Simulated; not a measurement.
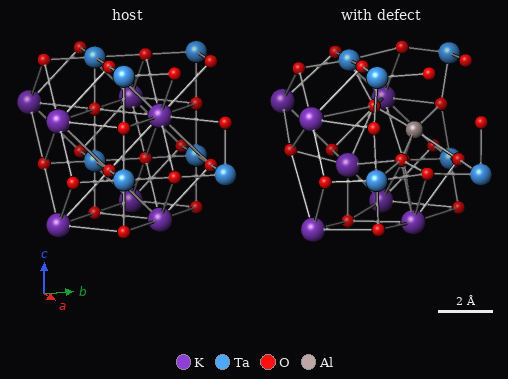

Left: perfect KTaO3. Right: the same region with a pair of point defects, after relaxing the atoms in a supercell of 40 sites. Style: ball-and-stick. Shown: the atoms within 5.0 Å of one point, slightly off an axis.

Computed with DFT, PBEsol, PAW, plane waves. Set-up: plane-wave cutoff 420 eV; k-point mesh 1 × 1 × 1; mesh shifted by (0.25, 0.25, 0.25); no spin polarisation. Fermi-Dirac smearing of 0.01 eV. The axes drawn are those of the host's conventional cell.

What kind of defect was made?

A potassium atom is replaced by aluminium and a tantalum atom is replaced by potassium, the two sites 3.5 Å apart.

The charge state of the cell is 0.

How does the lattice respond?

In the host the K atom has 12 O at 2.82 Å; the Al atom ends with 5 O at 1.76 to 2.01 Å. In the host the Ta atom has 6 O at 1.99 Å; the K atom ends with 6 O at 2.24 to 2.59 Å. Of the host's atoms, an oxygen atom moves furthest from its site, by 1.53 Å. The Al atom itself moves 1.13 Å from where it was put. The K atom itself moves 0.58 Å from where it was put.

Limits of the set-up: the periodic images lie only 8.0 Å apart, so the values are limited by the cell's size.

Timing: the PBEsol relaxation behind this (40 atoms in its input) took 32 s of wall time on one NVIDIA H100 GPU, with 4 threads of AMD EPYC 7R13. The command was `dft run in.yaml --threads 4 --pin off --max-ram 38950MiB --runs-dir r --events-out ev --progress --plain --backend cuda --devices 0, --max-vram 37GiB`. The machine was shared with other jobs. The program was a development build.
